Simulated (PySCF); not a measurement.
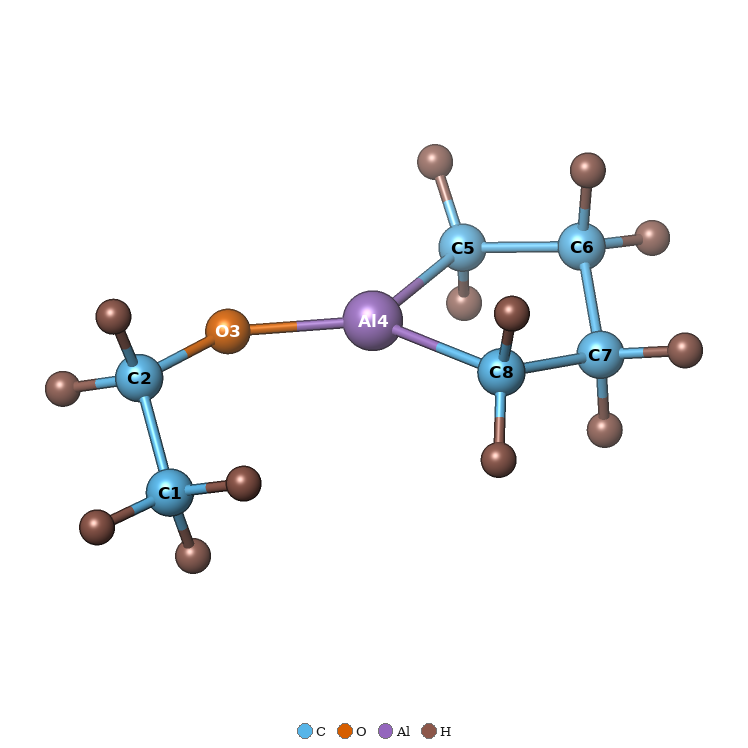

Depth is shown by fading: the farther an atom, the more it takes the colour of the background. The computed structure is the end point of a PBE0-D3(BJ)/def2-SVP optimisation. No frequency run is at hand to confirm it as a minimum.

How is the 5-membered ring Al4–C5–C6–C7–C8 puckered?

Answer. It is a twist (half-chair). The Cremer–Pople amplitude Q is 0.43 Å.

Give the torsion angles round the ring, beginning with the bond from its second to its third atom.

Answer. 36°, −53°, 37°, −13°, −12°.

Cost: the PBE0-D3(BJ)/def2-SVP geometry optimisation behind this (21 atoms in its input) took 6.4 min (wall time) on one thread of Arm Neoverse N1, with a peak memory of 0.75 GiB. The host was shared with other jobs, which can slow a run.
